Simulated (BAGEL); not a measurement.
**C3HN+ (SMILES [CH+]=[C]C#N) at ROHF/aug-cc-pVDZ (density fitting with qzvpp-jkfit)**

What is the vertical electron affinity of C3HN+ at ROHF/aug-cc-pVDZ (density fitting with qzvpp-jkfit)? 

The calculation is run with BAGEL 1.2.2.

9 further runs of the same task are left out: 8 that didn't finish, 1 set aside as unsound or not needed.

## Step 1: Starting point

C3HN+ has 5 atoms, charge +1, and is taken as a doublet. SMILES: `[CH+]=[C]C#N`. Geometry: relaxed at GFN2-xTB.

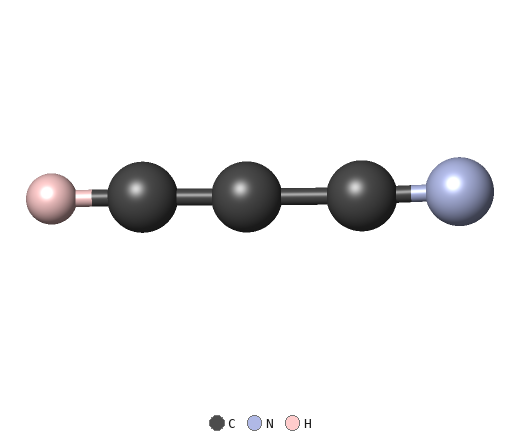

The structure, seen from a chosen angle (carbon dark grey, nitrogen light blue, hydrogen pink).

## Step 2: A single-point energy at ROHF/aug-cc-pVDZ (density fitting with qzvpp-jkfit)

input.json reads:

```json
{ "bagel": [

{
  "title": "molecule",
  "basis": "aug-cc-pvdz.json",
  "df_basis": "qzvpp-jkfit",
  "angstrom": true,
  "geometry": [
    { "atom": "C", "xyz": [   -0.469000,    1.146180,   -0.370260 ] },
    { "atom": "C", "xyz": [   -0.031310,    0.059150,   -0.012640 ] },
    { "atom": "C", "xyz": [    0.459660,   -1.141590,    0.375610 ] },
    { "atom": "N", "xyz": [    0.905610,   -2.157750,    0.678870 ] },
    { "atom": "H", "xyz": [   -0.864950,    2.094010,   -0.671570 ] }
  ]
},
{ "title": "rohf", "charge": 1, "nopen": 1 },
{ "title": "print", "file": "orbitals.molden", "orbitals": true }

]}
```

The basis set aug-cc-pVDZ is read from a file made from the Basis Set Exchange's data (not shown).

On the command line:

```console
$ BAGEL_NUM_THREADS=1 BAGEL input.json > input.out
```

What it wrote:

```text
* using 1 threads per process

  ===============================================================
  ===============================================================

  *** Geometry ***

  { "atom" : "C", "xyz" : [     -0.886282,      2.165966,     -0.699690 ] },
  { "atom" : "C", "xyz" : [     -0.059167,      0.111777,     -0.023886 ] },
  { "atom" : "C", "xyz" : [      0.868632,     -2.157292,      0.709800 ] },
  { "atom" : "N", "xyz" : [      1.711355,     -4.077557,      1.282878 ] },
  { "atom" : "H", "xyz" : [     -1.634519,      3.957105,     -1.269083 ] },

  Number of auxiliary basis functions:      320

  Since a DF basis is specified, we compute 2- and 3-index integrals:
    o Being stored without compression. Storage requirement is 0.026 GB

  Number of basis functions:      101
  Number of electrons      :       26

    * METHOD: MOLECULE                             0.11

  *** Open-shell HF ***

  === Nuclear Repulsion ===
    77.1497088782

      * DIIS with orbital gradients will be used.

  === ROHF iteration (aug-cc-pvdz.json) ===
      0       -167.91705692          0.04223843           0.07
      1       -167.94805249          0.04681892           0.07
      2       -167.92500359          0.04436246           0.07
      3       -168.17340954          0.00492126           0.07
      4       -168.17546763          0.00182675           0.07
      5       -168.17626167          0.00074870           0.07
      6       -168.17656355          0.00047727           0.07
      7       -168.17672989          0.00028466           0.07
      8       -168.17680891          0.00017375           0.07
      9       -168.17686088          0.00010699           0.07
     10       -168.17689921          0.00005434           0.07
     11       -168.17689851          0.00002259           0.07
     12       -168.17690032          0.00001155           0.07
     13       -168.17690372          0.00000671           0.07
     14       -168.17690420          0.00000422           0.07
     15       -168.17690465          0.00000249           0.07
     16       -168.17690478          0.00000148           0.07
     17       -168.17690451          0.00000061           0.07
     18       -168.17690451          0.00000034           0.07
     19       -168.17690446          0.00000021           0.07
     20       -168.17690446          0.00000011           0.07
     21       -168.17690447          0.00000005           0.07
     22       -168.17690448          0.00000003           0.07
     23       -168.17690449          0.00000002           0.07
     24       -168.17690450          0.00000001           0.07
     25       -168.17690450          0.00000001           0.07
    * SCF iteration converged.

    * S^2 (ROHF) is 0.7500

    * Permanent dipole moment:
           (    0.953290,    -2.279812,     0.720572) a.u.

    * METHOD: ROHF                                 1.92

    * METHOD: PRINT                                0.02

  ===============================================================
```

Wall time 2.2 s (1 thread of Arm Neoverse V2, shared host); peak memory 0.091 GiB.

## Step 3: Singlet neutral C3HN at the same level

input.json reads:

```json
{ "bagel": [

{
  "title": "molecule",
  "basis": "aug-cc-pvdz.json",
  "df_basis": "qzvpp-jkfit",
  "angstrom": true,
  "geometry": [
    { "atom": "C", "xyz": [      -0.469000,       1.146180,      -0.370260 ] },
    { "atom": "C", "xyz": [      -0.031310,       0.059150,      -0.012640 ] },
    { "atom": "C", "xyz": [       0.459660,      -1.141590,       0.375610 ] },
    { "atom": "N", "xyz": [       0.905610,      -2.157750,       0.678870 ] },
    { "atom": "H", "xyz": [      -0.864950,       2.094010,      -0.671570 ] }
  ]
},

{
  "title": "hf",
  "charge": 0
},

{
  "title": "print",
  "file": "orbitals.molden",
  "orbitals": true
}

]}
```

The basis set aug-cc-pVDZ is read from a file made from the Basis Set Exchange's data (not shown).

On the command line:

```console
$ BAGEL_NUM_THREADS=1 BAGEL input.json > input.out
```

What it wrote:

```text
* using 1 threads per process

  ===============================================================
  ===============================================================

  *** Geometry ***

  { "atom" : "C", "xyz" : [     -0.886282,      2.165966,     -0.699690 ] },
  { "atom" : "C", "xyz" : [     -0.059167,      0.111777,     -0.023886 ] },
  { "atom" : "C", "xyz" : [      0.868632,     -2.157292,      0.709800 ] },
  { "atom" : "N", "xyz" : [      1.711355,     -4.077557,      1.282878 ] },
  { "atom" : "H", "xyz" : [     -1.634519,      3.957105,     -1.269083 ] },

  Number of auxiliary basis functions:      320

  Since a DF basis is specified, we compute 2- and 3-index integrals:
    o Being stored without compression. Storage requirement is 0.026 GB

  Number of basis functions:      101
  Number of electrons      :       26

    * METHOD: MOLECULE                             0.11

  *** RHF ***

  === Nuclear Repulsion ===
    77.1497088782

      * DIIS with orbital gradients will be used.

  === RHF iteration (aug-cc-pvdz.json) ===
      0       -168.32202345          0.01846116           0.03
      1       -168.42269305          0.01817963           0.04
      2       -168.55983894          0.00242787           0.03
      3       -168.56312121          0.00095154           0.03
      4       -168.56355753          0.00036583           0.04
      5       -168.56361756          0.00007538           0.04
      6       -168.56362267          0.00002034           0.04
      7       -168.56362316          0.00000527           0.04
      8       -168.56362318          0.00000146           0.04
      9       -168.56362318          0.00000071           0.04
     10       -168.56362318          0.00000040           0.04
     11       -168.56362318          0.00000013           0.04
     12       -168.56362318          0.00000007           0.04
     13       -168.56362318          0.00000004           0.04
     14       -168.56362318          0.00000002           0.04
     15       -168.56362318          0.00000001           0.04
    * SCF iteration converged.

    * Permanent dipole moment:
           (    0.617403,    -1.458224,     0.454787) a.u.

    * METHOD: HF                                   0.67

    * METHOD: PRINT                                0.02

  ===============================================================
```

Run time: 0.97 s. Hardware: 1 thread of Arm Neoverse V2, shared host; peak memory 0.091 GiB.

## Step 4: What came out

At ROHF/aug-cc-pVDZ (density fitting with qzvpp-jkfit):

| quantity | value |
| --- | --- |
| doublet C3HN+: total energy | -168.17690 Eh |
| doublet C3HN+: ⟨S²⟩ | 0.750 |
| singlet neutral C3HN: total energy | -168.56362 Eh |
| singlet neutral C3HN: dipole moment | 4.19 D |
| singlet neutral C3HN: HOMO energy | -11.55 eV |
| singlet neutral C3HN: LUMO energy | 0.70 eV |
| singlet neutral C3HN: HOMO–LUMO gap | 12.25 eV |
| vertical electron affinity (to the singlet neutral) | 10.523 eV |

In words: At fixed nuclei the extra electron is bound by 10.52 eV (1015 kJ/mol).
